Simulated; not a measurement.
# What TiSi (model cell, started as CsCl type) distorts into, part 3 of 3

Wanted: the energy along a soft mode of TiSi (model cell, started as CsCl type) and the structure at the end.

DFT PBEsol, scalar-relativistic, plane waves, PAW.

So far. Step 4 (The mode frozen in, largest atomic shift 0.32 Å): The run ends at a pressure of -1.84 GPa, with forces up to 0.24 eV/Å. Step 5 (Energy along the mode, all amplitudes (two of the runs …): The lowest of the steps tried is at 0.32 Å, 72.9 meV/atom below the parent; the bottom of the well need not coincide with a step. The relaxed cell has a, b, c = 5.842, 7.213, 2.682 Å (conventional setting).

The structure was built from a prototype and need not be the compound's stable phase.

## (7) Modes of the new phase, k-mesh 12×8×8

A relaxed structure may still be a saddle point, so its zone-centre modes are computed. No field response is asked, since the mesh shows no gap.

input.yaml

```yaml
crystal:
  lattice:
    - [-2.6818980727, 0.0, 0.0]
    - [0.0, -3.6062574293, -2.9207757397]
    - [0.0, -3.6062951783, 2.9208134886]
  atoms:
    - { symbol: Ti, position: [0.0, -0.0391901055, -0.0391864589] }
    - { symbol: Ti, position: [0.0, 0.5391901055, 0.5391864589] }
    - { symbol: Si, position: [0.5, 0.043583364, 0.4564194229] }
    - { symbol: Si, position: [0.5, 0.456416636, 0.0435805771] }
kpoints:
  mp_grid: { grid: [12, 8, 8] }
hamiltonian:
  xc: pbesol
scf:
  occupations: { method: methfessel_paxton, width: 0.15 }
output:
  eigenvalues: true
phonons:
  method: dfpt
```

Command:

```sh
$ dft run input.yaml --threads 4 --pin off --max-ram 7168MiB --backend cpu --events-out ev --progress --plain --runs-dir out
```

Numbers of over 12 decimals in the logs are rounded to 6 here.

What it wrote:

```text
Warning: 4 symmetry operations that the atoms keep within the bar at which the run's group was sought (crystal.symmetry.tolerance 1.0e-5, or twice it) were not taken beside the 4 unitary ones that the detection took (of a slab, those that keep its plane). If the more symmetric cell is meant, write the vectors of crystal.lattice to more decimals, or, with the positions in fractional coordinates, give it by lengths and [...]
zone centre: on kpoints.mp_grid the ground state, and the responses unless they are solved on pairs of k-points, stand on 238 of the mesh's 768 k-points, reduced under 2 symmetry operations, with k and −k counted as one. Each operation leaves every solved displacement unchanged or reverses it
[...]
Crystal: 4 atoms, lattice volume = 56.498 Å³
Basis set: ecut = 420 eV, 1105 PW (Γ), exchange–correlation on 36×64×64 points (8 copies of the dense FFT grid, shifted against one another)
Bands: 20, of which v1, the nominal top of the filled ones, is band 16 counted from 1 (15 counted from 0)
Symmetry: 4 space group operations
k-points: 238 of 768 (irreducible under 2 space group operations, time reversal used)
[...]
SCF iter   1: F=—  HF=-6193.271387 eV  |F-HF|=—  |Δ(HF+E_count)|=         —  Δρ=4.94e-3  dr2=9.14e-3  ethr=1.77e-3  ⟨swp⟩=5.1  Hψ=48706  notcnv=0
automatic band count: the SCF goes on with 24 bands, as 20 were too few: they end inside the smearing window of the response
[...]
SCF iter   2: F=—  HF=-6193.269564 eV  |F-HF|=—  |Δ(HF+E_count)|=   1.82e-3  S|Δr|=    0.00e0  Δρ=2.65e-3  dr2=3.05e-3  ethr=2.86e-5  ⟨swp⟩=1.0  Hψ=7633  notcnv=0
[...]
SCF iter   8: F=-6193.268914 eV  HF=-6193.268914 eV  |F-HF|=7.28e-12  |Δ(HF+E_count)|=  5.18e-11  S|Δr|=    0.00e0  Δρ=1.36e-7  dr2=9.12e-12  ethr=1.00e-12  ⟨swp⟩=8.2  Hψ=26677  notcnv=0
SCF 1 converged in 8 iterations: F = -6193.268914 eV  dr2 = 9.12e-12
[...]
DFPT response loops at Γ: preconditioner auto → Kerker (q_TF=auto, 2.482 Å⁻¹) (partly filled bands, converged f_vac=0.000); β = 1.00, the filter's whole step (`scf.mixing.beta` (0.50) is not read by the response loops under this deck's `scf.mixing.preconditioner`; to damp them name `kerker` or `kerker_dos`, under which they read `scf.mixing.beta`, and type it under 1.00, their step now; both keys bind the ground state too); Broyden in place of MSR1
SCF converged after 8 iterations
[...]
Free energy (F): -6193.268914 eV
[...]
Internal energy: -6193.269492 eV  (E = F + TS)
E sigma→0 (E₀):  -6193.269059 eV
Entropy (-TS):   0.000578 eV (0.145 meV/atom)
Fermi energy:    13.984750 eV
[...]
--- Band table (eV; the first three rows and the last of 238) ---
  k-point 0: bands = [... 12 lower, 11.1412, 11.9247, 12.4203, 12.5270, 15.6351, 15.8764, 16.0114, 16.4505, ... 4 higher]
  k-point 1: bands = [... 12 lower, 11.1719, 11.9750, 12.3931, 12.7304, 15.5141, 15.8908, 15.9904, 16.4210, ... 4 higher]
  k-point 2: bands = [... 12 lower, 10.7889, 12.1372, 12.4717, 12.9481, 15.3196, 15.9036, 15.9606, 16.3507, ... 4 higher]
  k-point 237: bands = [... 12 lower, 10.9011, 11.0684, 12.4720, 12.8278, 14.1062, 14.1411, 14.3946, 15.0060, ... 4 higher]
--- Phonons (Γ-DFPT): 6 representative perturbations + reference, on 238 of 768 k-points (Σ response iterations 18) ---
  k mesh reduced under 2 symmetry operations, with k and −k counted as one. Each operation leaves every solved displacement unchanged or reverses it
  ASR residual: 7.110e-5 → 0.000e0 eV/Å²; symmetrization residual: 6.283e-7 eV/Å²
  ASR residual per site (eV/Å²): 7.11e-5 7.11e-5 3.14e-5 3.14e-5
  Γ frequencies (cm⁻¹): -35.20 0.00 0.00 0.00 162.81 188.68 195.38 223.25 277.34 334.49 334.50 417.52
  non-analytic LO–TO correction: not included (Born effective charges unavailable; polar crystals: no LO–TO splitting at Γ)
```

The job ended after 41 s (4 threads of Arm Neoverse V2, shared host; peak memory 1.2 GiB; 2.6 min of CPU time).

This step gave:

* sum-rule residual before enforcement: 7.11e-5 eV/Å²
* point group: 2/m
* highest optical mode at the zone centre (no LO-TO term): 417.5 cm⁻¹
* lowest optical zone-centre mode: -35.2 cm⁻¹

Patterns of degenerate modes are one choice out of their space. Modes at Γ, with each element's share of the kinetic energy (negative means imaginary):

| mode | frequency (cm⁻¹) | symmetry | Ti % | Si % |
| --- | --- | --- | --- | --- |
| 1 | -35.2 | Bg | 100 | 0 |
| 2 | 0.0 | acoustic | 63 | 37 |
| 3 | 0.0 | acoustic | 63 | 37 |
| 4 | 0.0 | acoustic | 63 | 37 |
| 5 | 162.8 | Ag | 62 | 38 |
| 6 | 188.7 | Ag | 87 | 13 |
| 7 | 195.4 | Bg | 0 | 100 |
| 8 | 223.2 | Au | 37 | 63 |
| 9 | 277.3 | Bu | 37 | 63 |
| 10 | 334.5 | not assigned | 38 | 62 |
| 11 | 334.5 | not assigned | 37 | 63 |
| 12 | 417.5 | Ag | 13 | 87 |

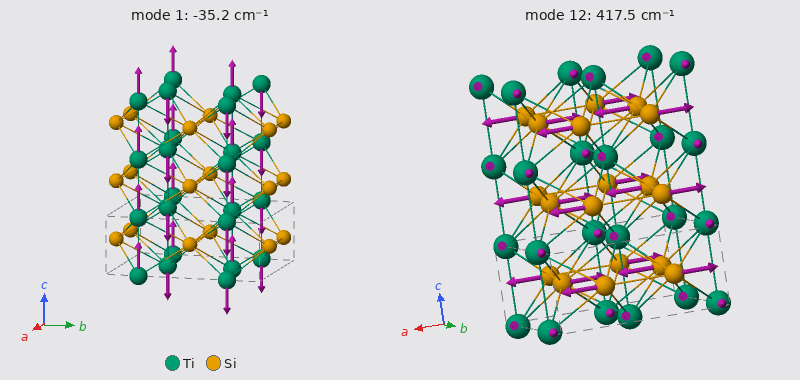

Displacement patterns of modes 1 and 12 at Γ; arrows are exaggerated. 1×1×3 conventional cells are drawn. Some periodic images of atoms are drawn too.

Before it was imposed, the acoustic sum rule was missed by 7.1e-5 eV/Å². Small misses are needed for a sound result but don't prove that mesh and cutoff are converged. The lowest optical mode is imaginary, 35.2i cm⁻¹, so the energy falls along it.

## (8) The phases reached

The phases reached along the modes that were followed are set side by side.

Energies are those of the first relaxation, on the mesh of the frozen mode; space group, volume and gap are those of the last relaxation. Phases, by row:

| mode frozen in | space group | energy from parent (meV/atom) | volume (Å³/atom) | gap on mesh (eV) | lowest zone-centre optical mode (cm⁻¹) | largest shift (Å) |
| --- | --- | --- | --- | --- | --- | --- |
| parent | Pm-3m | 0 | 14.59 | 0 | – | – |
| q = (0, 0.25, 0.25), 194i cm⁻¹ | Pmma | -204.2 | 14.1 | 0 | -128.7 | 0.752 |
| q = (0, -0.5, -0.5), 191i cm⁻¹ | Pmma | -171.4 | 14.21 | 0 | -72 | 0.347 |
| q = (0, -0.5, -0.5), 191i cm⁻¹ | Cmmm | -270.2 | 14.12 | 0 | -35 | 0.282 |
| q = (0, -0.5, -0.5), 191i cm⁻¹ | Cmmm | -270.2 | 14.12 | 0 | -35.2 | 0.283 |

## (9) Outcome

| Item | Value |
| --- | --- |
| unstable mode of the parent | q = (0, -0.5, -0.5), 191i cm⁻¹ |
| depth at the lowest point sampled | 72.9 meV/atom |
| largest atomic shift at that point | 0.32 Å |
| space group reached (within 0.01 Å) | Cmmm |
| energy gained over the parent (first relaxation, on the mesh of the frozen mode) | 270 meV/atom |
| volume per atom, phase reached | 14.1 Å³ |
| lowest optical zone-centre mode, phase reached | -35.2 cm⁻¹ |
| highest optical mode at the zone centre (no LO-TO term), phase reached | 418 cm⁻¹ |

**Reading.** Along this mode the structure falls into Cmmm, 270 meV/atom below the parent. At the parent's cell the well is 72.89 meV/atom deep on the steps tried, with its lowest point at a shift of 0.32 Å. Relaxing atoms and cell changes the gain by +197.28 meV/atom against the lowest step (energies at zero smearing). Most of the total comes from this relaxation. The new phase still has an imaginary mode at the zone centre of its cell, so it is a saddle point on the way to a lower structure. Of the 4 patterns followed to their end from this parent, this one reaches the lowest energy. Each path keeps the symmetry of its pattern, so a lower phase may lie along a pattern not tried. With no gap, or one that is small against the smearing, the frequencies hang on the k mesh and the smearing, most of all near Kohn anomalies. The starting cell was built on a prototype and not taken from a measurement, so the phase need not exist.

[Logs are printed without paths, hosts, clocks, repeated set-up lines and the standing remarks that a program may print on its own settings, such as how far it seeks lower states.]

[Hosts, paths, dates, database ids (printed as entryN), source tags and the programs' standing remarks are cut or masked in the printed files.]
